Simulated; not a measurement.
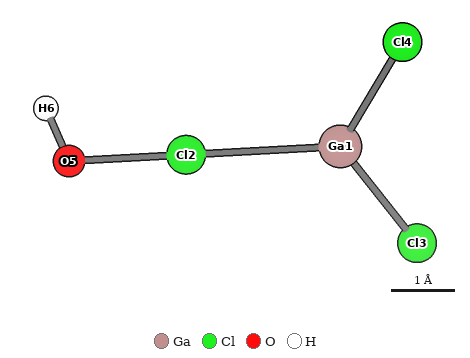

Fig. 1: The starting structure (ball-and-stick view, seen at a tilt; atoms are numbered from 1 in the order of the input). Sticks mark near contacts. Bond lengths as drawn: Cl–Ga 2.24 to 2.49 Å, Cl–O 1.89 Å and H–O 1.01 Å.

Geometry relaxation, with input and output: GaHCl3O

GaHCl3O, multiplicity 2, computed with UKS PBE/def2-SVP.

The input holds or restrains some coordinates. It belongs to a series of runs on one base structure; here: pulled along the bonds that form and break, towards end A. Figures and captions count atoms from 1; the log counts them from 0 in places.

**Output**
```
The last accepted step is kept in [file] (removed where the run ends without a failure and the disk answers)
Engine: dft, x86_64-unknown-linux-gnu
Functional definition: PBE
  parameter kappa = 0.804
  parameter beta = 0.06672455060314922
  exchange = pbe_x(kappa = kappa, mu = beta*pi^2/3)
  correlation = pbe_c(beta = beta)
1141 factors; their error is unknown
mean field evaluation 1: about -91956.9925 eV, gradient 4.4e1 eV
mean field evaluation 2: about -91746.8148 eV, gradient 1.5e2 eV
mean field evaluation 4: about -91950.0237 eV, gradient 4.7e1 eV
mean field evaluation 8: about -91964.4753 eV, gradient 3.3e-2 eV
mean field evaluation 16: about -91964.4753 eV, gradient 4.5e-5 eV
mean field -91964.47531883 eV, -3379.6321322068 hartree, gradient 5.5e-6 eV, S^2 0.756284; 3 other end points of the search recorded, 0 dependent functions left out
the calculation of the forces begins
reference -91964.47535750 eV, -3379.6321336278 hartree; 46, 45 occupied and 59, 60 virtual orbitals, 1141 factors
relax step   1: F+E_penalty+E_count = -91964.47531883 eV  Δ(F+E_penalty+E_count) = +0.000e0 eV  max|allowed force component| = 1.778e0 eV/Å  E_restraint = 13.08750000 eV  max|allowed force component, restraints' pulls added| = 3.628e1 eV/Å  Δτ_max = 0.0000 Å  (94 SCF iters, accepted)
  distance Cl 1 - O 4 = 1.8900 Å
  distance Ga 0 - Cl 1 = 2.4900 Å
these checks for a lower state are left out or cut short: starts, cluster_reference, orbital_swaps, neighbouring_geometries, increment
1141 factors; their error is unknown
mean field evaluation 32: about -91965.1059 eV, gradient 1.1e0 eV
mean field -91965.06945622 eV, -3379.6539663530 hartree, gradient 7.8e-6 eV, S^2 0.753175; 0 other end points of the search recorded, 0 dependent functions left out
the calculation of the forces begins
reference -91965.06949476 eV, -3379.6539677693 hartree; 46, 45 occupied and 59, 60 virtual orbitals, 1141 factors
relax step   2: F+E_penalty+E_count = -91965.06945622 eV  Δ(F+E_penalty+E_count) = -5.941e-1 eV  max|allowed force component| = 1.773e0 eV/Å  E_restraint = 4.41401372 eV  max|allowed force component, restraints' pulls added| = 1.931e1 eV/Å  Δτ_max = 0.1989 Å  (55 SCF iters, accepted)
  distance Cl 1 - O 4 = 2.2493 Å
  distance Ga 0 - Cl 1 = 2.2838 Å
these checks for a lower state are left out or cut short: starts, cluster_reference, orbital_swaps, neighbouring_geometries, increment
1141 factors; their error is unknown
mean field -91965.34838946 eV, -3379.6642169607 hartree, gradient 1.5e-8 eV, S^2 0.751707; 0 other end points of the search recorded, 0 dependent functions left out
the calculation of the forces begins
reference -91965.34842800 eV, -3379.6642183768 hartree; 46, 45 occupied and 59, 60 virtual orbitals, 1141 factors
relax step   3: F+E_penalty+E_count = -91965.34838946 eV  Δ(F+E_penalty+E_count) = -2.789e-1 eV  max|allowed force component| = 4.853e-1 eV/Å  E_restraint = 0.53333401 eV  max|allowed force component, restraints' pulls added| = 5.129e0 eV/Å  Δτ_max = 0.1950 Å  (107 SCF iters, accepted)
  distance Cl 1 - O 4 = 2.6207 Å
  distance Ga 0 - Cl 1 = 2.1570 Å
these checks for a lower state are left out or cut short: starts, cluster_reference, orbital_swaps, neighbouring_geometries, increment
1141 factors; their error is unknown
mean field evaluation 64: about -91965.3630 eV, gradient 3.3e0 eV
mean field -91965.34470369 eV, -3379.6640815111 hartree, gradient 1.6e-8 eV, S^2 0.751701; 0 other end points of the search recorded, 0 dependent functions left out
the calculation of the forces begins
reference -91965.34474252 eV, -3379.6640829382 hartree; 46, 45 occupied and 59, 60 virtual orbitals, 1141 factors
relax step   4: F+E_penalty+E_count = -91965.34470369 eV  Δ(F+E_penalty+E_count) = +3.686e-3 eV  max|allowed force component| = 9.308e-1 eV/Å  E_restraint = 0.01332614 eV  max|allowed force component, restraints' pulls added| = 1.859e-1 eV/Å  Δτ_max = 0.1479 Å  (112 SCF iters, accepted)
  distance Cl 1 - O 4 = 2.7883 Å
  distance Ga 0 - Cl 1 = 2.2102 Å
these checks for a lower state are left out or cut short: starts, cluster_reference, orbital_swaps, neighbouring_geometries, increment
1141 factors; their error is unknown
mean field evaluation 96: about -91965.3469 eV, gradient 9.7e-6 eV
mean field -91965.34693901 eV, -3379.6641636577 hartree, gradient 5.1e-8 eV, S^2 0.751738; 0 other end points of the search recorded, 0 dependent functions left out
the calculation of the forces begins
reference -91965.34697777 eV, -3379.6641650821 hartree; 46, 45 occupied and 59, 60 virtual orbitals, 1141 factors
relax step   5: F+E_penalty+E_count = -91965.34693901 eV  Δ(F+E_penalty+E_count) = -2.235e-3 eV  max|allowed force component| = 8.761e-1 eV/Å  E_restraint = 0.01230796 eV  max|allowed force component, restraints' pulls added| = 1.236e-1 eV/Å  Δτ_max = 0.0393 Å  (102 SCF iters, accepted)
  distance Cl 1 - O 4 = 2.7913 Å
  distance Ga 0 - Cl 1 = 2.2114 Å
1141 factors; their error is unknown
mean field evaluation 128: about -91965.3469 eV, gradient 2.0e-2 eV
```

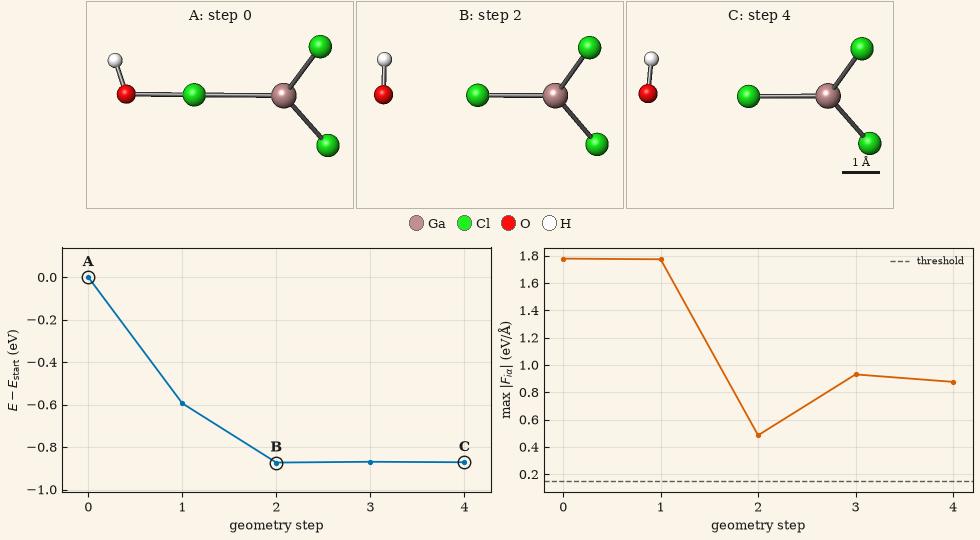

Fig. 2: Frames of the restrained relaxation (ball-and-stick view, seen at a tilt) above the curves, on which the letters mark them (the first geometry is step 0 here and step 1 in the log).

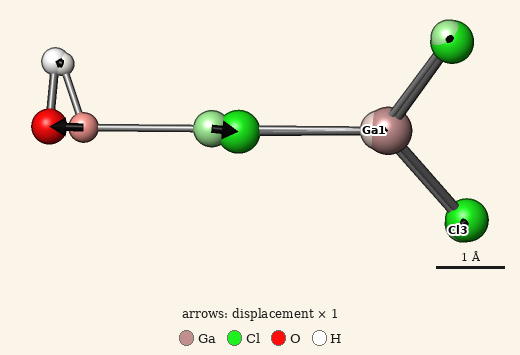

Fig. 3: Start (faint) and end (solid) with the displacements as black arrows, at true length (ball-and-stick view, seen at a tilt). The two geometries are laid on each other by the best rigid fit. The atom that moves furthest after the best rigid fit is O5 (0.51 Å). By element the largest moves are O 0.51 Å, Cl 0.40 Å, Ga 0.12 Å, H 0.12 Å. Among the contacts that change: Cl2–O5 1.890 → 2.791 Å, Ga1–Cl2 2.490 → 2.211 Å, Ga1–Cl3 2.240 → 2.138 Å, O5–H6 1.010 → 0.993 Å. Bonds break: Cl2–O5 (1.89 → 2.79 Å). The energy falls by 0.872 eV in 4 geometry steps. The largest force component goes from 1.8 to 0.88 eV/Å. (Atoms are counted from 1 in the order of the input.)

```
mean field -91965.34693901 eV, -3379.6641636577 hartree, gradient 5.1e-8 eV, S^2 0.751738; 4 other end points of the search recorded, 0 dependent functions left out
the calculation of the forces begins
reference -91965.34697777 eV, -3379.6641650821 hartree; 46, 45 occupied and 59, 60 virtual orbitals, 1141 factors
Total energy: -91965.34697777 eV, -3379.6641650821 hartree
Atom 0 at     0.001634     0.005977    -0.117070 Å, force    -0.009053     0.009996     0.876077 eV/Å
Atom 1 at     0.045993     0.011898     2.093864 Å, force     0.022678    -0.006462    -0.874260 eV/Å
Atom 2 at     1.857936    -0.000980    -1.177202 Å, force     0.002489    -0.001751    -0.014099 eV/Å
Atom 3 at    -1.865873     0.005128    -1.161595 Å, force     0.009640    -0.003247     0.015153 eV/Å
Atom 4 at    -0.028531     0.016975     4.884210 Å, force    -0.094304    -0.122090    -0.007446 eV/Å
Atom 5 at    -0.525560    -0.840098     4.824894 Å, force     0.068550     0.123554     0.004575 eV/Å
Dipole moment:    -0.160629    -0.282967    -0.114677 e Å
```

**Trajectory as extended XYZ (Å, eV, eV/Å), 5 frames, from step=1 to step=5**
```
6
Properties=species:S:1:pos:R:3:forces:R:3 step=1 energy=-91964.47532
Ga    0.0000    0.0000    0.0000   -0.0567  -0.0770  -0.0370
Cl    0.0000    0.0000    2.4900    0.0034  -0.0423  -1.7781
Cl    1.9398    0.0000   -1.1200   -0.8222   0.0061   0.5094
Cl   -1.9398    0.0000   -1.1200    0.8123  -0.0010   0.4884
O     0.0000    0.0000    4.3800   -0.3534  -0.5614   1.5877
H    -0.5144   -0.8011    4.7171    0.4167   0.6756  -0.7704
6
Properties=species:S:1:pos:R:3:forces:R:3 step=2 energy=-91965.06946
Ga   -0.0011   -0.0020    0.0075   -0.0130  -0.0384   0.1412
Cl    0.0049    0.0062    2.2913    0.0640   0.0569  -1.7732
Cl    1.9223    0.0001   -1.1087   -0.9519   0.0028   0.5808
Cl   -1.9230   -0.0001   -1.1094    0.9254  -0.0015   0.5605
O     0.0055    0.0082    4.5406   -0.1567  -0.2416   0.5968
H    -0.5229   -0.8135    4.7259    0.1322   0.2218  -0.1061
6
Properties=species:S:1:pos:R:3:forces:R:3 step=3 energy=-91965.34839
Ga   -0.0007   -0.0019   -0.0424    0.0029  -0.0021  -0.2842
Cl    0.0066    0.0074    2.1147    0.0266   0.0289  -0.2291
Cl    1.8991    0.0002   -1.0969   -0.4853  -0.0027   0.2201
Cl   -1.9004    0.0000   -1.0980    0.4733  -0.0051   0.2205
O     0.0103    0.0164    4.7353   -0.2260  -0.3522   0.0488
H    -0.5292   -0.8232    4.7344    0.2084   0.3333   0.0239
6
Properties=species:S:1:pos:R:3:forces:R:3 step=4 energy=-91965.34470
Ga    0.0032    0.0035   -0.1160   -0.0194   0.0185   0.9308
Cl    0.0136    0.0126    2.0942    0.0491  -0.0082  -0.8685
Cl    1.8554    0.0056   -1.1736    0.0719  -0.0042  -0.0280
Cl   -1.8528    0.0007   -1.1688   -0.0784  -0.0062  -0.0319
O     0.0077    0.0019    4.8824   -0.1434  -0.1857  -0.0130
H    -0.5414   -0.8253    4.8288    0.1202   0.1858   0.0106
6
Properties=species:S:1:pos:R:3:forces:R:3 step=5 energy=-91965.34694
Ga    0.0016    0.0060   -0.1171   -0.0091   0.0100   0.8761
Cl    0.0460    0.0119    2.0939    0.0227  -0.0065  -0.8743
Cl    1.8579   -0.0010   -1.1772    0.0025  -0.0018  -0.0141
Cl   -1.8659    0.0051   -1.1616    0.0096  -0.0032   0.0152
O    -0.0285    0.0170    4.8842   -0.0943  -0.1221  -0.0074
H    -0.5256   -0.8401    4.8249    0.0685   0.1236   0.0046
```

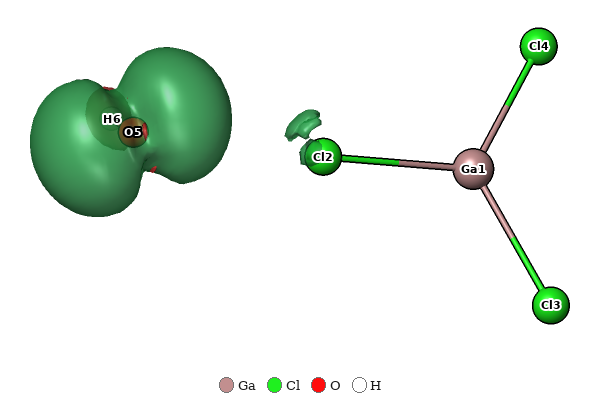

Fig. 4: Isosurfaces of the spin density at +0.015 (green) and −0.015 e/Å³ (red), seen at a tilt. The unpaired spin (1 electron) lies mostly on O5 (about 0.9), in electrons by Hirshfeld's partition.

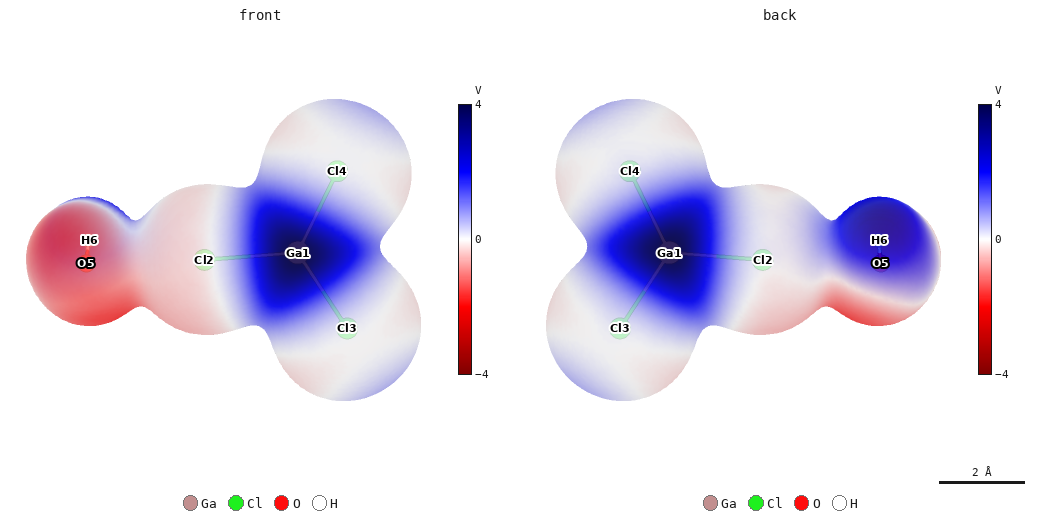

Fig. 5: The molecular electrostatic potential painted on the density surface at 0.004 e/bohr³, seen face on and from behind; the colour scale runs from red (negative) to blue (positive).

This output came from the following input.

**The input**
```yaml
crystal:
  periodic: [false, false, false]
  atoms:
    - { symbol: Ga, position_ang: [0.0, 0.0, 0.0] }
    - { symbol: Cl, position_ang: [0.0, 0.0, 2.49] }
    - { symbol: Cl, position_ang: [1.9398, 0.0, -1.12] }
    - { symbol: Cl, position_ang: [-1.9398, 0.0, -1.12] }
    - { symbol: O, position_ang: [0.0, 0.0, 4.38] }
    - { symbol: H, position_ang: [-0.5144, -0.8011, 4.7171] }
magnetization:
  spin_polarized: true
  initial_magnetization: 1
basis:
  gaussian: { orbitals: def2-SVP }
hamiltonian:
  xc: pbe
relax:
  f_tol: 0.15
  max_steps: 25
  restrain:
    - { distance: [1, 4], at: 2.79, k: 30.0 }
    - { distance: [0, 1], at: 2.24, k: 30.0 }
output:
  orbitals: {}
```

Run as:
```bash
dft run input.yaml --threads 4 --pin off --max-ram 5120MiB --backend cpu --events-out ev --progress --plain --runs-dir out
```

**Results in brief**

| quantity | value |
| --- | --- |
| outcome | converged under the restraints of the input |
| total energy | −91965.3470 eV |
| mean-field energy | −91965.3470 eV |
| ⟨S²⟩ | 0.752 |
| largest force (length of the vector) at the end, held atoms and coordinates included | 0.876 eV/Å |
| hardware | 4 threads of Intel Xeon @ 2.50GHz (Skylake/Cascade Lake), 32 GiB of memory available, shared host |
| wall time | 28 s (CPU time 1.7 min) |
| peak memory | 0.28 GiB |
